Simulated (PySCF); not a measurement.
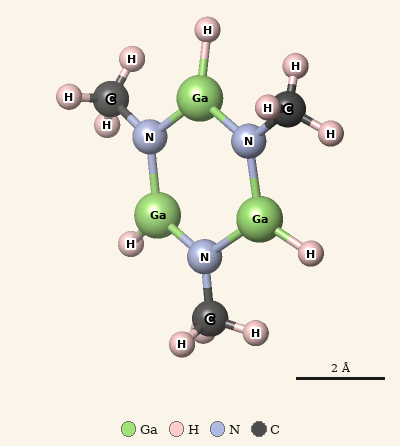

Figure 1. The starting structure (ball-and-stick view, seen at a tilt). Sticks mark near contacts. Bond lengths as drawn: C–H 1.04 to 1.17 Å, C–N 1.44 to 1.61 Å, Ga–H 1.54 to 1.59 Å and Ga–N 1.75 to 1.94 Å.

Geometry relaxation of C₃H₁₂Ga₃N₃

- system: C₃H₁₂Ga₃N₃ ((HGaNMe)3 ring)
- method: PBE0-D3(BJ)/def2-SVP geometry optimisation, gas phase (PySCF 2.14.0)

It belongs to a series of runs on one base structure; here: H, NMe.

### Log
```
step   0  E = -6058.37414652  max force = 0.104895
step   1  E = -6058.40605147  max force = 0.039149
step   2  E = -6058.40963580  max force = 0.009186
step   3  E = -6058.41041566  max force = 0.003095
step   4  E = -6058.41081516  max force = 0.002236
step   5  E = -6058.41131198  max force = 0.002059
step   6  E = -6058.41136797  max force = 0.001132
step   7  E = -6058.41139340  max force = 0.000443
step   8  E = -6058.41139680  max force = 0.000280
optimisation converged
```

### Trajectory as extended XYZ (Å, eV, eV/Å), 9 frames, from step=0 to step=8
```
21
Properties=species:S:1:pos:R:3:forces:R:3 step=0 energy=-164856.75755
Ga    0.8546    1.5056   -0.5346   -2.2227   2.2932   0.7882
H     1.5699    2.9084   -0.7216   -0.0579  -0.2674   0.0320
N     1.5184   -0.0520   -0.9786    3.0682  -1.7533  -0.7605
C     3.0297   -0.0575   -1.5460   -5.3939  -1.4398  -1.0011
Ga    0.8597   -1.6353   -0.3035   -0.2558   0.3606  -0.0026
H     1.7191   -2.9058   -0.2083    0.2400  -0.3513  -0.0951
N    -0.8283   -1.5898    0.4050   -0.1146   1.2697   0.0848
C    -1.4043   -2.8137    0.8969   -2.3662   1.1723   0.3787
Ga   -1.6593    0.0489    0.8963    0.5588  -0.6209  -0.6288
H    -2.8755    0.0732    1.8570   -0.1563  -0.0705   0.1193
N    -0.9497    1.5807    0.1745    1.4020  -0.1024  -0.1576
C    -1.5502    2.8809    0.4644   -2.8965  -1.4177  -0.8058
H     2.8018   -0.1359   -2.6550    1.0976   0.0267   0.9812
H     3.4155    0.8755   -1.2801    1.4089   1.6078   0.4017
H     3.4983   -0.9405   -1.1360    0.7369  -0.2156   0.0376
H    -0.6677   -3.5029    1.2221    0.9772  -1.2597   0.3567
H    -2.0711   -2.5957    1.7876    0.5343  -0.3329  -0.4888
H    -2.1076   -3.2867    0.1670    0.4857  -0.0609   0.1270
H    -0.8193    3.6490    0.5501    0.8108   1.1265   0.2019
H    -2.2116    2.8429    1.3982    0.8721   0.2027  -0.7875
H    -2.3093    3.1668   -0.3850    1.2713  -0.1671   1.2187
21
Properties=species:S:1:pos:R:3:forces:R:3 step=1 energy=-164857.62573
Ga    0.7895    1.5773   -0.5392   -0.4005   0.3959  -0.0591
H     1.4663    2.9756   -0.7329    0.0929  -0.0663  -0.0370
N     1.5329   -0.0258   -0.9672    1.4154  -0.4329  -0.2608
C     2.9371   -0.0800   -1.5381   -2.0131   0.1827   0.5786
Ga    0.8662   -1.6043   -0.2849   -0.0300   0.0009  -0.0682
H     1.7467   -2.8975   -0.2524   -0.0259   0.0001  -0.0564
N    -0.8230   -1.5631    0.4301   -0.0773   0.1133   0.2335
C    -1.4342   -2.7903    0.9236   -0.2091   0.0525   0.0162
Ga   -1.6381    0.0396    0.8650   -0.0913  -0.2731  -0.1073
H    -2.8799    0.0148    1.8150   -0.0202   0.0574  -0.0142
N    -0.9218    1.5723    0.1678    0.3496  -0.0149   0.0818
C    -1.5448    2.8535    0.4550   -0.3335  -0.0996  -0.0999
H     2.8716   -0.1909   -2.6250    0.1750  -0.0415  -0.2779
H     3.4618    0.8566   -1.3166    0.3186  -0.0163   0.0455
H     3.4653   -0.9465   -1.1265    0.3421   0.0022   0.0327
H    -0.6888   -3.5372    1.2439    0.0271  -0.0588  -0.0446
H    -2.0980   -2.6214    1.7943    0.1335   0.0921  -0.0143
H    -2.0840   -3.2672    0.1651    0.1223  -0.0608  -0.0500
H    -0.8050    3.6620    0.5628    0.0102   0.0876   0.0624
H    -2.1582    2.8258    1.3727    0.1173   0.0487   0.1137
H    -2.2483    3.1627   -0.3419    0.0969   0.0309  -0.0744
21
Properties=species:S:1:pos:R:3:forces:R:3 step=2 energy=-164857.72327
Ga    0.7775    1.5821   -0.5493   -0.0183   0.0108  -0.1537
H     1.5115    2.9399   -0.7900    0.0424  -0.0084  -0.0278
N     1.5455   -0.0386   -0.9443   -0.4581  -0.0487   0.4724
C     2.8688   -0.0697   -1.5078    0.3701   0.1131  -0.1472
Ga    0.8626   -1.6129   -0.2747   -0.0518   0.0235  -0.1045
H     1.7205   -2.9234   -0.2874   -0.0489   0.0295  -0.0175
N    -0.8262   -1.5553    0.4470    0.0755  -0.0388   0.1305
C    -1.4226   -2.7944    0.9257    0.1128  -0.1054  -0.0302
Ga   -1.6530    0.0356    0.8568   -0.0987  -0.0454  -0.0644
H    -2.9183    0.0544    1.7786    0.0127   0.0236  -0.0394
N    -0.9052    1.5705    0.1805   -0.0084   0.0527   0.1856
C    -1.5410    2.8512    0.4563    0.1514   0.0631   0.0424
H     2.8455   -0.1871   -2.6031    0.0775  -0.0155  -0.1648
H     3.4296    0.8605   -1.3000    0.0712  -0.0770  -0.0303
H     3.4649   -0.9079   -1.1102    0.1350  -0.0025  -0.0193
H    -0.6617   -3.5391    1.2344   -0.0805   0.0913  -0.0251
H    -2.0759   -2.6328    1.7985   -0.0438   0.0086   0.0647
H    -2.0436   -3.2846    0.1540   -0.0255  -0.0152  -0.0171
H    -0.8041    3.6698    0.5724   -0.0546  -0.0795  -0.0024
H    -2.1378    2.8357    1.3819   -0.0439  -0.0174   0.0944
H    -2.2235    3.1619   -0.3489   -0.1160   0.0375  -0.1468
21
Properties=species:S:1:pos:R:3:forces:R:3 step=3 energy=-164857.74449
Ga    0.7766    1.5832   -0.5445    0.0056  -0.0200  -0.1169
H     1.5347    2.9230   -0.8135   -0.0098   0.0146  -0.0124
N     1.5591   -0.0388   -0.9220    0.1256  -0.0311   0.1592
C     2.8895   -0.0668   -1.5168    0.1015   0.0465  -0.1080
Ga    0.8586   -1.6116   -0.2665   -0.0085   0.0292  -0.1176
H     1.7006   -2.9285   -0.3047   -0.0306  -0.0169  -0.0066
N    -0.8282   -1.5546    0.4648    0.0739  -0.0029   0.1036
C    -1.4303   -2.7951    0.9349    0.0717  -0.0609  -0.0245
Ga   -1.6658    0.0345    0.8592   -0.0399  -0.0103  -0.0799
H    -2.9465    0.0688    1.7559   -0.0037   0.0053  -0.0235
N    -0.9052    1.5730    0.1999    0.0678   0.0424   0.1235
C    -1.5543    2.8503    0.4661    0.0447   0.0480  -0.0201
H     2.8647   -0.1837   -2.6181   -0.0728   0.0029   0.0446
H     3.4670    0.8571   -1.3233   -0.0981  -0.0138   0.0328
H     3.5137   -0.8968   -1.1377   -0.0812  -0.0097   0.0405
H    -0.6728   -3.5397    1.2444   -0.0344   0.0487  -0.0030
H    -2.0868   -2.6339    1.8072   -0.0230  -0.0084   0.0111
H    -2.0462   -3.2841    0.1573   -0.0261   0.0073   0.0055
H    -0.8254    3.6737    0.5855   -0.0245  -0.0469  -0.0107
H    -2.1542    2.8325    1.3930   -0.0195  -0.0174  -0.0083
H    -2.2358    3.1536   -0.3505   -0.0185  -0.0068   0.0109
21
Properties=species:S:1:pos:R:3:forces:R:3 step=4 energy=-164857.75536
Ga    0.7875    1.5855   -0.5422   -0.0305  -0.0374  -0.0674
H     1.5425    2.9233   -0.8343   -0.0171  -0.0019  -0.0088
N     1.5712   -0.0416   -0.8984    0.1020   0.0285   0.1150
C     2.8916   -0.0585   -1.5156    0.0735  -0.0244  -0.0736
Ga    0.8617   -1.6175   -0.2645   -0.0174   0.0177  -0.0934
H     1.6750   -2.9503   -0.3245   -0.0027  -0.0152  -0.0129
N    -0.8191   -1.5564    0.4799    0.0286   0.0061   0.0991
C    -1.4302   -2.7964    0.9419    0.0105  -0.0027  -0.0209
Ga   -1.6630    0.0340    0.8555   -0.0030  -0.0075  -0.0780
H    -2.9611    0.0764    1.7241   -0.0178  -0.0005  -0.0088
N    -0.8890    1.5747    0.2151    0.0638   0.0322   0.0871
C    -1.5514    2.8477    0.4682   -0.0279   0.0054  -0.0296
H     2.8474   -0.1709   -2.6170   -0.0407   0.0039   0.0586
H     3.4625    0.8686   -1.3229   -0.0664  -0.0039   0.0138
H     3.5250   -0.8862   -1.1460   -0.0718   0.0039   0.0128
H    -0.6787   -3.5433    1.2532    0.0075   0.0044   0.0047
H    -2.0911   -2.6361    1.8124    0.0032  -0.0017  -0.0170
H    -2.0463   -3.2797    0.1603   -0.0090   0.0097   0.0096
H    -0.8312    3.6762    0.5896    0.0028  -0.0051  -0.0056
H    -2.1587    2.8264    1.3912   -0.0031  -0.0017  -0.0314
H    -2.2315    3.1403   -0.3555    0.0156  -0.0097   0.0465
21
Properties=species:S:1:pos:R:3:forces:R:3 step=5 energy=-164857.76888
Ga    0.8043    1.5934   -0.5248    0.0072  -0.0572  -0.0022
H     1.5470    2.9215   -0.8820   -0.0183   0.0115  -0.0025
N     1.6068   -0.0368   -0.8294   -0.0255   0.1059   0.0167
C     2.8957   -0.0604   -1.5067    0.0100  -0.0538   0.0197
Ga    0.8666   -1.6174   -0.2630   -0.0322  -0.0577  -0.0131
H     1.6201   -2.9793   -0.3987    0.0277  -0.0033  -0.0116
N    -0.7953   -1.5488    0.5206   -0.0078   0.0071   0.0423
C    -1.4151   -2.7945    0.9535   -0.0828   0.0662  -0.0021
Ga   -1.6614    0.0378    0.8480    0.0126   0.0154  -0.0178
H    -3.0080    0.0918    1.6381   -0.0178  -0.0159   0.0045
N    -0.8564    1.5858    0.2632    0.0040   0.0013   0.0090
C    -1.5525    2.8480    0.4770   -0.0447  -0.0552  -0.0168
H     2.7967   -0.1673   -2.6037    0.0251   0.0048   0.0164
H     3.4728    0.8626   -1.3263    0.0156   0.0244  -0.0206
H     3.5311   -0.8959   -1.1612   -0.0163   0.0103  -0.0247
H    -0.6686   -3.5439    1.2624    0.0444  -0.0563   0.0113
H    -2.0848   -2.6456    1.8198    0.0169  -0.0024  -0.0193
H    -2.0280   -3.2632    0.1604    0.0126  -0.0041   0.0060
H    -0.8534    3.6909    0.6020    0.0344   0.0477   0.0052
H    -2.1821    2.8249    1.3848    0.0149   0.0075  -0.0179
H    -2.2224    3.1124   -0.3637    0.0200   0.0040   0.0176
21
Properties=species:S:1:pos:R:3:forces:R:3 step=6 energy=-164857.77040
Ga    0.8045    1.5949   -0.5237    0.0250  -0.0342  -0.0097
H     1.5324    2.9298   -0.8871   -0.0103   0.0010  -0.0018
N     1.6096   -0.0330   -0.8235   -0.0167   0.0582   0.0025
C     2.8976   -0.0604   -1.5037   -0.0100  -0.0285   0.0230
Ga    0.8651   -1.6171   -0.2658   -0.0246  -0.0419   0.0009
H     1.6252   -2.9749   -0.4161    0.0116   0.0026  -0.0069
N    -0.7936   -1.5509    0.5271    0.0156   0.0088   0.0188
C    -1.4183   -2.7951    0.9574   -0.0250   0.0270  -0.0105
Ga   -1.6612    0.0362    0.8486    0.0035   0.0259  -0.0086
H    -3.0140    0.0833    1.6305   -0.0049  -0.0085  -0.0006
N    -0.8530    1.5845    0.2683   -0.0311  -0.0115   0.0180
C    -1.5489    2.8475    0.4765   -0.0121  -0.0207  -0.0071
H     2.7978   -0.1668   -2.6001    0.0120   0.0017  -0.0015
H     3.4779    0.8614   -1.3260    0.0111   0.0129  -0.0079
H     3.5297   -0.8984   -1.1605    0.0014   0.0008  -0.0106
H    -0.6739   -3.5492    1.2648    0.0163  -0.0213   0.0030
H    -2.0872   -2.6454    1.8233    0.0076   0.0019  -0.0046
H    -2.0321   -3.2607    0.1635    0.0062  -0.0039   0.0002
H    -0.8484    3.6910    0.6006    0.0114   0.0191   0.0026
H    -2.1802    2.8282    1.3825    0.0051   0.0058  -0.0027
H    -2.2159    3.1109   -0.3660    0.0080   0.0045   0.0033
21
Properties=species:S:1:pos:R:3:forces:R:3 step=7 energy=-164857.77109
Ga    0.8014    1.5943   -0.5237    0.0064  -0.0052  -0.0021
H     1.5165    2.9337   -0.8956   -0.0012   0.0006  -0.0012
N     1.6099   -0.0308   -0.8186   -0.0037  -0.0006  -0.0087
C     2.8984   -0.0642   -1.4982   -0.0095   0.0119   0.0105
Ga    0.8618   -1.6178   -0.2686    0.0011  -0.0081   0.0036
H     1.6268   -2.9719   -0.4326   -0.0038   0.0057  -0.0014
N    -0.7920   -1.5493    0.5334    0.0228   0.0073   0.0003
C    -1.4160   -2.7955    0.9579    0.0032  -0.0070  -0.0024
Ga   -1.6636    0.0375    0.8509   -0.0059   0.0073   0.0005
H    -3.0215    0.0749    1.6253    0.0028  -0.0018  -0.0020
N    -0.8547    1.5857    0.2739   -0.0135  -0.0113   0.0040
C    -1.5470    2.8514    0.4768    0.0180   0.0092  -0.0006
H     2.8006   -0.1708   -2.5947   -0.0023  -0.0002  -0.0075
H     3.4827    0.8560   -1.3226    0.0023  -0.0039   0.0021
H     3.5265   -0.9048   -1.1554    0.0067  -0.0024   0.0039
H    -0.6704   -3.5519    1.2613   -0.0094   0.0096  -0.0020
H    -2.0838   -2.6498    1.8249   -0.0022  -0.0002   0.0044
H    -2.0292   -3.2588    0.1624   -0.0024  -0.0013  -0.0012
H    -0.8433    3.6938    0.5991   -0.0071  -0.0084  -0.0002
H    -2.1790    2.8385    1.3820   -0.0015  -0.0012   0.0045
H    -2.2111    3.1156   -0.3674   -0.0012  -0.0001  -0.0044
21
Properties=species:S:1:pos:R:3:forces:R:3 step=8 energy=-164857.77119
Ga    0.8005    1.5930   -0.5253    0.0003   0.0016   0.0006
H     1.5131    2.9331   -0.8991    0.0005   0.0003  -0.0011
N     1.6096   -0.0315   -0.8189    0.0006  -0.0046  -0.0072
C     2.8988   -0.0630   -1.4967   -0.0002   0.0053   0.0008
Ga    0.8622   -1.6190   -0.2690    0.0006  -0.0037   0.0034
H     1.6276   -2.9722   -0.4354   -0.0023   0.0012  -0.0008
N    -0.7906   -1.5497    0.5346    0.0144   0.0063  -0.0002
C    -1.4176   -2.7947    0.9583    0.0043  -0.0076  -0.0024
Ga   -1.6630    0.0369    0.8513   -0.0075   0.0016   0.0018
H    -3.0212    0.0718    1.6251    0.0013  -0.0002  -0.0007
N    -0.8550    1.5846    0.2738   -0.0054  -0.0042   0.0003
C    -1.5457    2.8510    0.4766    0.0092   0.0084   0.0019
H     2.8028   -0.1692   -2.5937   -0.0019  -0.0003  -0.0009
H     3.4823    0.8577   -1.3202   -0.0006  -0.0034   0.0025
H     3.5281   -0.9028   -1.1535    0.0022  -0.0009   0.0026
H    -0.6739   -3.5528    1.2619   -0.0050   0.0060  -0.0011
H    -2.0853   -2.6479    1.8252   -0.0015  -0.0001   0.0018
H    -2.0315   -3.2567    0.1625   -0.0016   0.0005  -0.0004
H    -0.8411    3.6925    0.5983   -0.0040  -0.0051   0.0000
H    -2.1772    2.8392    1.3823   -0.0016  -0.0007   0.0010
H    -2.2097    3.1158   -0.3675   -0.0018  -0.0002  -0.0020
```

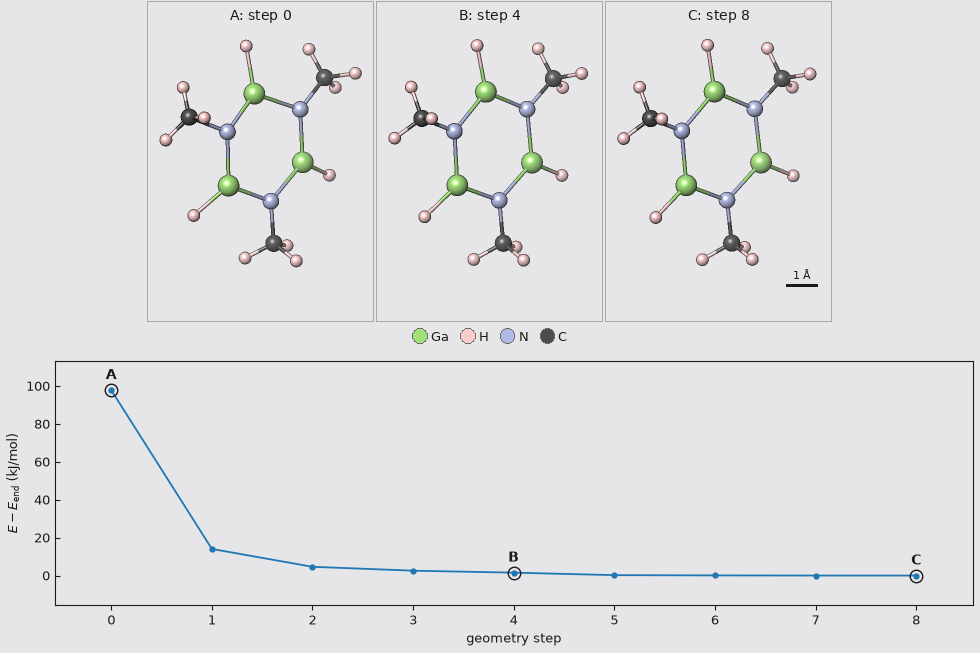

Figure 2. Frames of the relaxation (ball-and-stick view, seen at a tilt) above the curves, on which the letters mark them (steps are counted from 0).

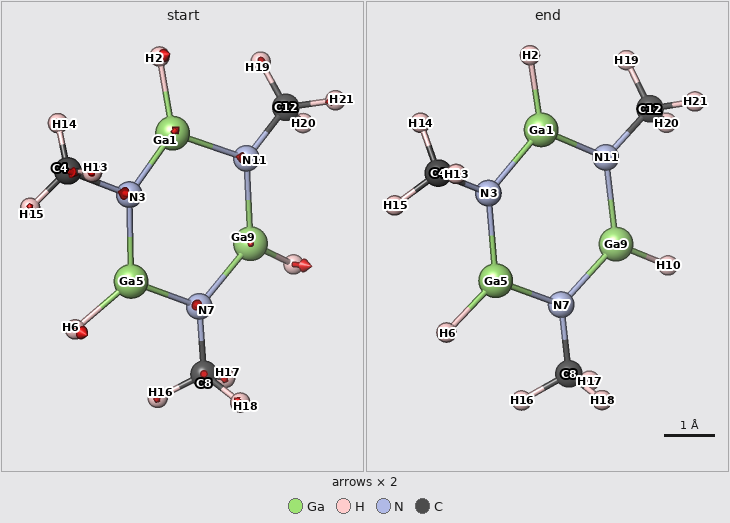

Figure 3. Before (left) and after (right) the relaxation, at one scale (ball-and-stick view, seen at a tilt). The red arrows give the displacements, magnified 2 times. Over 8 geometry steps the energy falls by 97.8 kJ/mol. The largest force component goes from 5.4 to 0.014 eV/Å. The atom that moves furthest after the best rigid fit is H10 (0.27 Å). Largest moves by element: H 0.27 Å, N 0.18 Å, C 0.14 Å, Ga 0.10 Å. Among the contacts that change: N3–C4 1.614 → 1.457 Å, Ga1–N11 1.940 → 1.838 Å, Ga1–N3 1.750 → 1.838 Å, C12–H21 1.175 → 1.106 Å. Among the angles that change: N3–C4–H13 99.0° → 112.7°, H14–C4–H15 118.3° → 106.5°, N3–C4–H14 104.7° → 112.0°. (Atoms are counted from 1 in the order of the input.)

This output came from the following input.

### Input
```
{"job": {"xc": "PBE0", "basis": "def2-SVP", "d3": "d3bj", "grid": 1, "maxiter": 40, "shake": 0.03, "kind": "geom"}, "charge": 0, "multiplicity": 1}
Ga     0.854590     1.505640    -0.534610
H      1.569890     2.908410    -0.721580
N      1.518380    -0.051950    -0.978610
C      3.029680    -0.057530    -1.545970
Ga     0.859740    -1.635280    -0.303480
H      1.719150    -2.905790    -0.208290
N     -0.828290    -1.589780     0.405010
C     -1.404260    -2.813710     0.896880
Ga    -1.659270     0.048880     0.896320
H     -2.875530     0.073150     1.857000
N     -0.949750     1.580710     0.174500
C     -1.550170     2.880900     0.464440
H      2.801790    -0.135950    -2.654990
H      3.415510     0.875480    -1.280140
H      3.498320    -0.940540    -1.135970
H     -0.667740    -3.502920     1.222080
H     -2.071090    -2.595670     1.787590
H     -2.107560    -3.286740     0.166970
H     -0.819280     3.648980     0.550090
H     -2.211610     2.842900     1.398190
H     -2.309250     3.166790    -0.385000
```

The first line tells a small driver script what to run in PySCF; the rest is the geometry in Å.

Command:
```bash
OMP_NUM_THREADS=2 python <driver script> task.json out
```

### Summary

| quantity | value |
| --- | --- |
| outcome | converged |
| total energy | −6058.411397 hartree |
| dipole moment | 0.16 D |
| hardware | 2 CPU threads, shared host |
| wall time | 5.8 min (CPU time 13 min) |
| peak memory | 2 GiB |

Hardware used: 2 threads of Intel Xeon Platinum 8259CL. The machine was shared with other jobs.
